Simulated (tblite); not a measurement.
Geometry relaxation of C2H10BNO2Si2 (part 1 of 2)

- system: C2H10BNO2Si2
- method: GFN2-xTB geometry optimisation, gas phase (tblite 0.8.0)

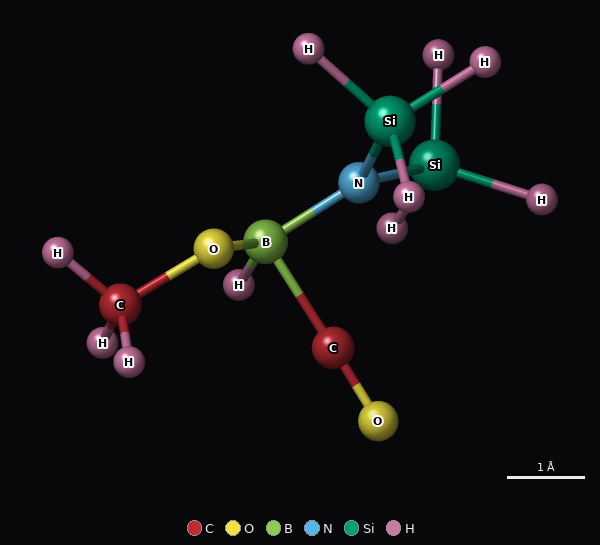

The structure as given in the input (ball-and-stick view, seen at a tilt).

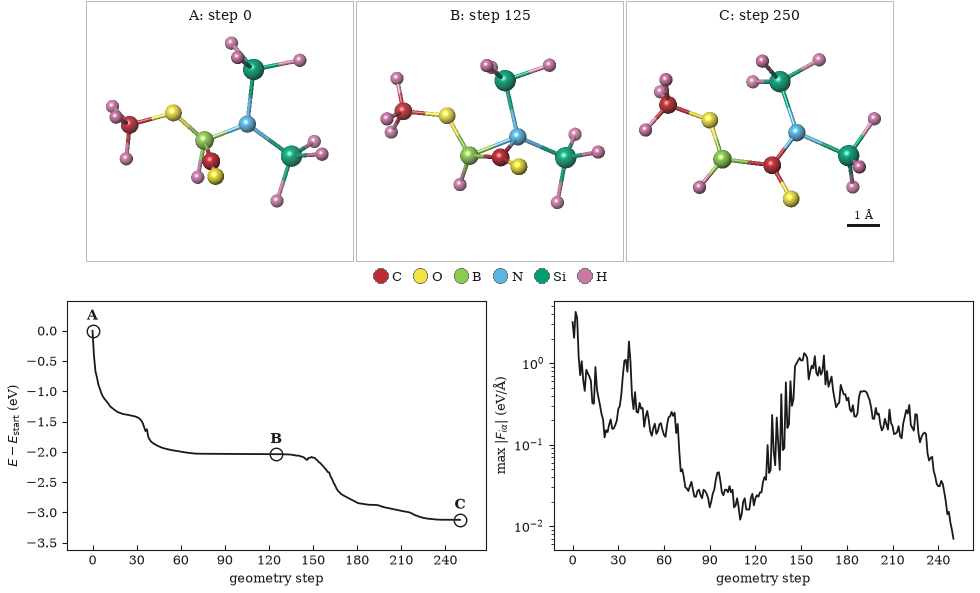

Frames of the relaxation (ball-and-stick view, seen at a tilt) above the curves, on which the letters mark them (steps are counted from 0).

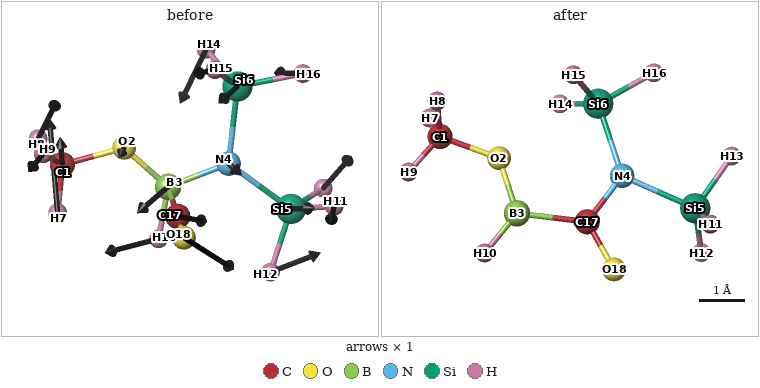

Before (left) and after (right) the relaxation, at one scale (ball-and-stick view, seen at a tilt). The black arrows give the displacements, at true length. The energy falls by 3.122 eV in 250 geometry steps. Largest force component: 3.2 eV/Å at the start, 0.007 eV/Å at the end. The largest move after the best rigid fit is that of H7, 2.21 Å. By element the largest moves are H 2.21 Å, O 2.19 Å, C 1.16 Å, B 1.13 Å, Si 0.79 Å, N 0.44 Å. Distances before and after: B3–N4 1.450 → 2.537 Å, N4–C17 2.194 → 1.336 Å, C17–O18 1.129 → 1.242 Å, B3–C17 1.652 → 1.587 Å. New bonds form: N4–C17 (2.19 → 1.34 Å). Bonds break: B3–N4 (1.45 → 2.54 Å). Among the angles that change: B3–C17–O18 178.6° → 124.6°, H10–B3–C17 78.5° → 122.4°, O2–B3–C17 100.0° → 113.6°. (Atoms are counted from 1 in the order of the input.)

These pictures come from the run below.

### Input file
```
{"job": {"kind": "relax", "xc": "GFN2-xTB", "basis": "xTB"}, "charge": 0, "multiplicity": 1}
C      2.870800    -0.241600     0.242600
O      1.502300     0.179300     0.282600
B      0.507300    -0.555000    -0.232300
N     -0.828900    -0.003700    -0.123900
Si    -2.240200    -0.858400    -0.730600
Si    -1.007200     1.520500     0.746500
H      2.967100    -1.182000    -0.307400
H      3.257800    -0.352000     1.274300
H      3.460500     0.530700    -0.261700
H      0.705100    -1.597900    -0.798600
H     -2.989500     0.028300    -1.692300
H     -1.790100    -2.087800    -1.456100
H     -3.178500    -1.231800     0.381200
H     -0.516600     1.417900     2.156300
H     -0.281900     2.638100     0.053500
H     -2.467100     1.831200     0.778600
C      0.574500    -0.066200    -1.808900
O      0.626900     0.241300    -2.894400
```

The first line tells a small driver script what to run in tblite; the rest is the geometry in Å.

Launch command:
```bash
OMP_NUM_THREADS=1 python <driver script> task.json out
```

### Output
```
step      E/eV     max force
  0    -683.54760    3.765
  1    -683.96357    2.400
  2    -684.21751    4.412
  3    -684.31533    3.746
  4    -684.43783    1.337
  5    -684.50295    0.861
  6    -684.57788    1.202
  7    -684.63153    0.717
  8    -684.66661    0.581
  9    -684.69666    0.879
 10    -684.72398    0.802
 11    -684.75799    0.708
 12    -684.79648    0.648
 13    -684.81667    0.425
 14    -684.83758    0.433
 15    -684.85480    0.917
 16    -684.87116    0.494
 17    -684.88821    0.423
 18    -684.89868    0.356
 19    -684.90569    0.268
 20    -684.91782    0.211
 21    -684.92365    0.186
 22    -684.92761    0.153
 23    -684.93118    0.172
 24    -684.93591    0.203
 25    -684.94150    0.213
 26    -684.94684    0.181
 27    -684.95144    0.171
 28    -684.95618    0.201
 29    -684.96257    0.221
 30    -684.97158    0.291
 31    -684.98342    0.305
 32    -684.99907    0.437
 33    -685.02593    0.802
 34    -685.06357    1.329
 35    -685.13066    1.231
 36    -685.20345    1.059
 37    -685.17369    2.185
 38    -685.30590    1.086
 39    -685.34881    0.532
 40    -685.38144    0.306
 41    -685.40074    0.560
 42    -685.41698    0.254
 43    -685.42854    0.287
 44    -685.44352    0.353
 45    -685.45532    0.319
 46    -685.46568    0.288
 47    -685.47679    0.172
 48    -685.48457    0.235
 49    -685.49144    0.269
 50    -685.49718    0.210
 51    -685.50338    0.185
 52    -685.50943    0.156
 53    -685.51490    0.180
 54    -685.51929    0.186
 55    -685.52281    0.178
 56    -685.52582    0.154
 57    -685.52897    0.188
 58    -685.53308    0.193
 59    -685.53850    0.184
 60    -685.54408    0.165
 61    -685.54847    0.138
 62    -685.55231    0.184
 63    -685.55606    0.220
 64    -685.55961    0.226
 65    -685.56279    0.264
 66    -685.56553    0.266
 67    -685.56836    0.287
 68    -685.57151    0.198
 69    -685.57443    0.193
 70    -685.57629    0.098
 71    -685.57720    0.073
 72    -685.57761    0.062
 73    -685.57801    0.046
 74    -685.57838    0.043
 75    -685.57865    0.036
 76    -685.57886    0.035
 77    -685.57908    0.040
 78    -685.57931    0.044
 79    -685.57952    0.036
 80    -685.57969    0.027
 81    -685.57983    0.027
 82    -685.57994    0.028
 83    -685.58004    0.029
 84    -685.58016    0.027
 85    -685.58029    0.026
 86    -685.58044    0.031
 87    -685.58059    0.031
 88    -685.58072    0.028
 89    -685.58082    0.025
 90    -685.58090    0.024
 91    -685.58099    0.025
 92    -685.58109    0.031
 93    -685.58126    0.037
 94    -685.58153    0.048
 95    -685.58190    0.059
 96    -685.58227    0.065
 97    -685.58252    0.050
 98    -685.58267    0.029
 99    -685.58281    0.030
100    -685.58295    0.032
101    -685.58308    0.040
102    -685.58319    0.034
103    -685.58331    0.031
104    -685.58343    0.029
105    -685.58354    0.034
106    -685.58364    0.022
107    -685.58373    0.020
108    -685.58381    0.024
109    -685.58386    0.019
110    -685.58391    0.016
111    -685.58396    0.016
112    -685.58403    0.024
113    -685.58410    0.026
114    -685.58418    0.020
115    -685.58424    0.016
116    -685.58429    0.018
117    -685.58436    0.027
118    -685.58444    0.031
119    -685.58453    0.023
120    -685.58462    0.028
121    -685.58471    0.030
122    -685.58480    0.025
123    -685.58493    0.031
124    -685.58507    0.034
125    -685.58526    0.047
126    -685.58551    0.050
127    -685.58589    0.045
128    -685.58608    0.117
129    -685.58669    0.063
130    -685.58713    0.064
131    -685.58743    0.249
132    -685.58860    0.093
133    -685.58964    0.059
134    -685.59073    0.240
135    -685.59252    0.115
136    -685.59653    0.064
137    -685.59962    0.476
138    -685.60542    0.091
139    -685.61091    0.111
140    -685.60597    0.695
141    -685.61829    0.177
142    -685.62294    0.197
143    -685.63060    0.676
144    -685.64289    0.366
145    -685.66583    0.459
146    -685.68187    1.128
147    -685.64569    1.359
148    -685.64641    1.156
149    -685.63156    1.494
150    -685.64465    1.174
151    -685.64295    1.188
152    -685.66918    1.628
153    -685.68775    1.544
154    -685.71723    1.422
155    -685.73405    0.702
156    -685.75901    0.897
157    -685.78624    1.206
158    -685.81687    1.173
159    -685.84371    1.494
160    -685.87991    1.019
161    -685.88656    0.743
162    -685.95734    0.964
163    -685.99617    0.773
164    -686.05870    0.827
165    -686.09943    1.273
166    -686.15526    0.555
167    -686.19204    0.876
168    -686.21396    0.611
169    -686.24127    0.712
170    -686.25668    0.808
171    -686.27090    0.548
172    -686.28381    0.432
173    -686.29769    0.390
174    -686.30998    0.387
175    -686.32203    0.383
176    -686.33349    0.619
177    -686.34689    0.643
178    -686.36021    0.625
179    -686.37182    0.528
180    -686.38623    0.426
181    -686.39535    0.392
182    -686.39865    0.310
183    -686.40252    0.291
184    -686.40658    0.323
185    -686.41024    0.283
186    -686.41396    0.309
187    -686.41751    0.294
188    -686.42075    0.397
189    -686.42121    0.460
190    -686.42081    0.461
191    -686.42158    0.461
192    -686.42199    0.456
193    -686.42417    0.443
194    -686.42769    0.409
195    -686.43451    0.441
196    -686.44347    0.384
197    -686.45327    0.234
198    -686.45962    0.231
199    -686.46511    0.325
200    -686.47129    0.282
201    -686.47638    0.263
202    -686.47997    0.219
203    -686.48486    0.161
204    -686.49068    0.171
205    -686.49557    0.210
206    -686.50132    0.207
207    -686.50556    0.214
208    -686.50925    0.356
209    -686.51527    0.224
210    -686.52108    0.181
211    -686.52621    0.163
212    -686.52984    0.159
213    -686.53495    0.197
214    -686.53859    0.231
215    -686.54413    0.160
216    -686.54957    0.160
217    -686.56184    0.204
218    -686.57286    0.245
219    -686.58728    0.330
220    -686.59928    0.280
221    -686.60303    0.384
222    -686.61658    0.206
223    -686.62228    0.191
224    -686.62966    0.176
225    -686.63680    0.258
226    -686.64157    0.245
227    -686.64694    0.193
228    -686.65038    0.148
229    -686.65199    0.137
230    -686.65480    0.156
231    -686.65753    0.171
232    -686.66017    0.148
233    -686.66260    0.087
234    -686.66461    0.090
235    -686.66631    0.095
236    -686.66738    0.080
237    -686.66788    0.056
238    -686.66819    0.045
239    -686.66844    0.039
240    -686.66863    0.032
241    -686.66877    0.031
242    -686.66893    0.038
243    -686.66910    0.035
244    -686.66926    0.030
245    -686.66937    0.022
246    -686.66945    0.020
247    -686.66952    0.018
248    -686.66956    0.013
249    -686.66958    0.011
250    -686.66960    0.008
```

### Trajectory as extended XYZ (Å, eV, eV/Å), 12 of the 251 frames kept, from step=0 to step=250
```
18
Properties=species:S:1:pos:R:3:forces:R:3 step=0 energy=-683.54760
C     2.8708   -0.2416    0.2426   -0.5570   0.2790   0.3340
O     1.5023    0.1793    0.2826    2.7480   0.7190   2.4710
B     0.5073   -0.5550   -0.2323   -0.0620  -0.4290  -3.2110
N    -0.8289   -0.0037   -0.1239   -2.5650   0.2050   0.7980
Si   -2.2402   -0.8584   -0.7306   -0.2510   0.0060   0.0290
Si   -1.0072    1.5205    0.7465    0.2740   0.2020   0.1670
H     2.9671   -1.1820   -0.3074    0.0630   0.0460   0.1430
H     3.2578   -0.3520    1.2743   -0.2010  -0.0470  -0.3930
H     3.4605    0.5307   -0.2617   -0.0870  -0.0390   0.0090
H     0.7051   -1.5979   -0.7986   -0.1760  -1.4580   1.3610
H    -2.9895    0.0283   -1.6923    0.3910  -0.3180   0.3640
H    -1.7901   -2.0878   -1.4561   -0.1230   0.4480   0.2810
H    -3.1785   -1.2318    0.3812    0.4280   0.1230  -0.3840
H    -0.5166    1.4179    2.1563   -0.1300  -0.0630  -0.5240
H    -0.2819    2.6381    0.0535   -0.2490  -0.4980   0.1710
H    -2.4671    1.8312    0.7786    0.4210  -0.1710  -0.0960
C     0.5745   -0.0662   -1.8089    0.6180   0.7930   0.0740
O     0.6269    0.2413   -2.8944   -0.5420   0.2030  -1.5960
18
Properties=species:S:1:pos:R:3:forces:R:3 step=23 energy=-684.93118
C     2.8201   -0.2445    0.3667   -0.0160   0.0250   0.0140
O     1.4556   -0.0160    0.6049    0.0200   0.0030  -0.1430
B     0.5763   -0.4601   -0.3910   -0.0070  -0.0920  -0.1340
N    -0.8099    0.0557   -0.2779   -0.0100   0.0370  -0.0380
Si   -2.2140   -0.8345   -0.7821   -0.0420  -0.0310   0.0250
Si   -0.9222    1.5069    0.6940    0.0350   0.0260   0.0650
H     2.9668   -1.1767   -0.1953    0.0740   0.0600   0.1430
H     3.3339   -0.3024    1.3288    0.0030   0.0000  -0.0450
H     3.2481    0.5766   -0.2261   -0.0330  -0.0470   0.0570
H     0.6837   -1.6087   -0.7689    0.0320   0.0540   0.0260
H    -2.9730    0.0142   -1.7072    0.0350  -0.0290  -0.0090
H    -1.7540   -2.0573   -1.4343   -0.0020  -0.0140  -0.0610
H    -2.9961   -1.1590    0.4078   -0.0570  -0.0170   0.0280
H    -0.4500    1.2624    2.0483    0.0650  -0.0030   0.0500
H    -0.1980    2.5842    0.0141    0.0170  -0.0490  -0.0090
H    -2.3615    1.7855    0.7359   -0.0140   0.0610  -0.0570
C     0.6269    0.1530   -1.8852   -0.0200  -0.0720   0.0690
O     0.1393    0.1316   -2.9232   -0.0790   0.0880   0.0190
18
Properties=species:S:1:pos:R:3:forces:R:3 step=45 energy=-685.45532
C     2.8398   -0.1261    0.5024   -0.0920   0.0590   0.0390
O     1.4481    0.0316    0.3795    0.0620   0.0680  -0.1040
B     0.7204   -0.6360   -0.6530   -0.2340  -0.2100   0.0360
N    -0.8320   -0.0350   -0.4686    0.2370  -0.0100  -0.1880
Si   -2.3088   -0.9114   -0.8594    0.0740   0.0580   0.0120
Si   -0.6264    1.3923    0.5883    0.0070   0.0250   0.0560
H     3.1476   -1.1566    0.2615   -0.0910   0.2770   0.0060
H     3.1041    0.0911    1.5407    0.0190  -0.0060  -0.0300
H     3.3758    0.5833   -0.1520   -0.1070  -0.2320   0.0680
H     0.7802   -1.8146   -0.7784    0.1540   0.1250   0.0080
H    -3.0742   -0.0480   -1.7585   -0.0170  -0.1040   0.0360
H    -1.8395   -2.1492   -1.4889   -0.0950   0.0730  -0.0240
H    -3.0022   -1.1971    0.3902    0.0110   0.0660   0.0690
H    -0.3152    1.0670    1.9669    0.0920  -0.1890  -0.0180
H     0.2257    2.3851   -0.0540   -0.0080  -0.0570   0.0000
H    -2.0074    1.9000    0.5970   -0.0460   0.0510  -0.0570
C    -0.0314    0.1763   -1.6924   -0.1170   0.1260  -0.1640
O    -0.4324    0.6583   -2.7121    0.1500  -0.1200   0.2550
```

Run time: the GFN2-xTB geometry optimisation behind this (18 atoms in its input) took 2.1 s on one thread of AMD EPYC 9R45. The host was shared with other jobs.
